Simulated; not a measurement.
# C2H2O (oxirene): levels of theory compared

Wanted: a comparison of 5 runs (UHF/STO-3G, B2PLYP/STO-3G, CAM-B3LYP/STO-3G, UB3LYP/STO-3G, UPBE/STO-3G) of C2H2O (oxirene). 

The calculation is run with an electronic-structure code.

53 further runs of the same task are left out: 2 that didn't finish, 51 set aside as unsound or not needed.

### 1 The structure to begin with

C2H2O has 5 atoms, charge 0, and is taken as a singlet. SMILES: `C1=CO1`. The H5–C2 distance was set to 2.143 Å, away from the relaxed value. At this shape a bond of the SMILES string is far longer than usual.

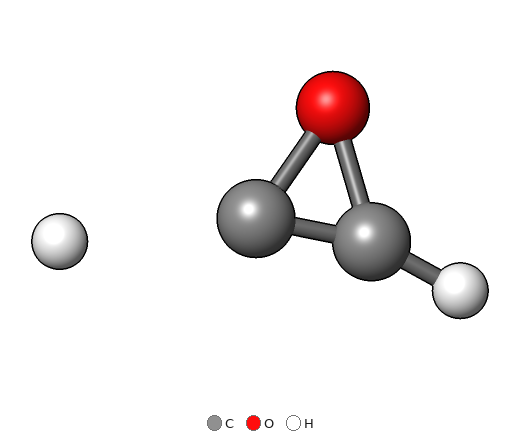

Viewed from a chosen angle; carbon grey, oxygen red, hydrogen white.

### 2 The energy at UHF/STO-3G (run 1)

Contents of job.yaml:

```yaml
crystal:
  periodic: [false, false, false]
  atoms:
    - {symbol: C, position_ang: [-1.258641, -0.945749, -0.527563]}
    - {symbol: C, position_ang: [-0.247331, -0.351919, -0.067613]}
    - {symbol: O, position_ang: [-0.306641, -1.804249, 0.213137]}
    - {symbol: H, position_ang: [-2.186981, -1.140819, -1.025603]}
    - {symbol: H, position_ang: [1.168330, 1.179640, 0.424140]}
basis:
  gaussian:
    orbitals: STO-3G
magnetization:
  spin_polarized: true
  initial_magnetization: 0
hamiltonian:
  xc: hf
accuracy: high
```

Launch:

```sh
$ dft run job.yaml --threads 1 --pin off --max-ram 3480MiB --events-out events.jsonl --progress --plain --runs-dir runs
```

Output:

```text
Warning: RAYON_NUM_THREADS=1 ignored (pool sized by the plan → 1); use --threads N
Functional definition: HF
  name "HF"
  exchange = exact_x
  correlation = 0
304 factors; integrals over basis functions are off by at most 3.2e-8 eV
mean field evaluation 1: about -4061.1172 eV, gradient 1.9e1 eV
mean field evaluation 2: about -4061.2135 eV, gradient 1.9e1 eV
mean field evaluation 4: about -4064.0290 eV, gradient 1.2e0 eV
mean field evaluation 8: about -4064.0520 eV, gradient 2.9e-2 eV
mean field evaluation 16: about -4064.6642 eV, gradient 3.7e0 eV
mean field evaluation 32: about -4066.4553 eV, gradient 1.7e0 eV
mean field evaluation 64: about -4066.1380 eV, gradient 5.8e0 eV
mean field evaluation 96: about -4066.7599 eV, gradient 1.2e0 eV
mean field evaluation 128: about -4066.3149 eV, gradient 7.7e-1 eV
mean field evaluation 160: about -4061.9830 eV, gradient 2.7e0 eV
mean field -4067.42930722 eV, -149.4752700378 hartree, gradient 1.9e-8 eV, S^2 1.039395; 5 other end points of the search recorded, 0 dependent functions left out
reference -4067.42930722 eV, -149.4752700378 hartree; 11, 11 occupied and 6, 6 virtual orbitals, 304 factors
Total energy: -4067.42930722 eV, -149.4752700378 hartree
```

It took 0.28 s on 1 thread of Arm Neoverse V1, shared host.

### 3 A single-point energy at B2PLYP/STO-3G (run 2)

Contents of input.yaml:

```yaml
basis:
  gaussian:
    orbitals: STO-3G
crystal:
  periodic: [false, false, false]
  atoms:
    - {symbol: C, position_ang: [-1.258641, -0.945749, -0.527563]}
    - {symbol: C, position_ang: [-0.247331, -0.351919, -0.067613]}
    - {symbol: O, position_ang: [-0.306641, -1.804249, 0.213137]}
    - {symbol: H, position_ang: [-2.186981, -1.140819, -1.025603]}
    - {symbol: H, position_ang: [1.168330, 1.179640, 0.424140]}
total_charge: 0
hamiltonian:
  xc: {name: B2PLYP}
correlation:
  frozen_orbitals: {C: 1, H: 0, O: 1}
accuracy: high
```

Launch:

```sh
$ dft run input.yaml --threads 1 --pin off --max-ram 3480MiB --events-out events.jsonl --progress --plain --runs-dir runs
```

Output, cut to the lines that bear on the results:

```text
Warning: RAYON_NUM_THREADS=1 ignored (pool sized by the plan → 1); use --threads N
Functional definition: B2PLYP
  name "B2PLYP"
[...]
304 factors; integrals over basis functions are off by at most 3.2e-8 eV
[...]
mean field -4080.25924606 eV, -149.9467615938 hartree, gradient 9.2e-8 eV, S^2 0.000000; 2 other end points of the search recorded, 0 dependent functions left out; unrestricted orbitals would lower it
3 core orbitals not correlated: weight in the atoms' cores, before any rotation towards them, 1.000 or more for the frozen orbitals, at most 0.000 for the correlated occupied ones
reference -4080.25926249 eV, -149.9467621973 hartree; 8, 8 occupied and 6, 6 virtual orbitals, 304 factors
second order -8.50455168 eV of doubles, -0.00000000 eV of singles
Total energy: -4082.55549144 eV, -150.0311470549 hartree
```

It took 1.5 s on 1 thread of Arm Neoverse V1, shared host; peak memory 0.093 GiB.

Runs 3 to 4 aren't shown in full; the table further down has their settings and results.

### 4 A single-point energy at UPBE/STO-3G (run 5)

Contents of in.yaml:

```yaml
crystal:
  periodic: [false, false, false]
  atoms:
    - {symbol: C, position_ang: [-1.258641, -0.945749, -0.527563]}
    - {symbol: C, position_ang: [-0.247331, -0.351919, -0.067613]}
    - {symbol: O, position_ang: [-0.306641, -1.804249, 0.213137]}
    - {symbol: H, position_ang: [-2.186981, -1.140819, -1.025603]}
    - {symbol: H, position_ang: [1.168330, 1.179640, 0.424140]}
basis:
  gaussian: {orbitals: STO-3G}
accuracy: high
hamiltonian: {xc: {name: PBE}}
total_charge: 0
magnetization: {spin_polarized: true, initial_magnetization: 0}
```

Launch:

```sh
$ dft run in.yaml --threads 1 --pin off --max-ram 3480MiB --events-out events.jsonl --progress --plain --runs-dir runs
```

Output:

```text
Warning: RAYON_NUM_THREADS=1 ignored (pool sized by the plan → 1); use --threads N
Functional definition: PBE
  name "PBE"
  parameter kappa = 0.804
  parameter beta = 0.06672455060314922
  exchange = pbe_x(kappa = kappa, mu = beta*pi^2/3)
  correlation = pbe_c(beta = beta)
304 factors; integrals over basis functions are off by at most 3.2e-8 eV
mean field evaluation 1: about -4064.7610 eV, gradient 3.2e1 eV
mean field evaluation 2: about -3974.0774 eV, gradient 8.4e1 eV
mean field evaluation 4: about -4080.9537 eV, gradient 1.5e1 eV
mean field evaluation 8: about -4080.9537 eV, gradient 1.5e1 eV
mean field evaluation 16: about -4084.6667 eV, gradient 1.9e-1 eV
mean field evaluation 32: about -4083.1253 eV, gradient 1.3e1 eV
mean field -4085.14866748 eV, -150.1264445169 hartree, gradient 7.9e-8 eV, S^2 0.746906; 3 other end points of the search recorded, 0 dependent functions left out
reference -4085.14866923 eV, -150.1264445811 hartree; 11, 11 occupied and 6, 6 virtual orbitals, 304 factors
Total energy: -4085.14866923 eV, -150.1264445811 hartree
```

Run time: 6.9 s. Hardware: 1 thread of Arm Neoverse V1, shared host; peak memory 0.12 GiB.

### 5 The series

```csv
run,level,frozen core orbitals,energy (Eh),⟨S²⟩,wall time
1,UHF/STO-3G,–,-149.475270,1.039,0.28 s
2,B2PLYP/STO-3G,3,-150.031147,–,1.5 s
3,CAM-B3LYP/STO-3G,–,-150.157991,–,2 s
4,UB3LYP/STO-3G,–,-150.283744,0.903,7.2 s
5,UPBE/STO-3G,–,-150.126445,0.747,6.9 s
```

### 6 What came out

| quantity | value |
| --- | --- |
| run 5: total energy | -150.12644 Eh |
| run 5: ⟨S²⟩ | 0.747 |

Totals of different functionals can't be ranked against each other. In run 2 the log says that unrestricted orbitals would lower the reference, so the values rest on an unstable closed-shell determinant (other closed-shell runs at this shape may share the fault). In runs 1, 2, 3, 4, 5 the basis is minimal, so the values are rough. In runs 2, 3 a closed-shell determinant meets a far-stretched bond, which it describes badly. Spin contamination of the reference: run 1 ⟨S²⟩ = 1.04, run 4 ⟨S²⟩ = 0.90, run 5 ⟨S²⟩ = 0.75. Where it is this large, the reference is a mixture of spin states, and values that rest on it are in doubt. All runs together took 18 s, the longest 7.2 s.
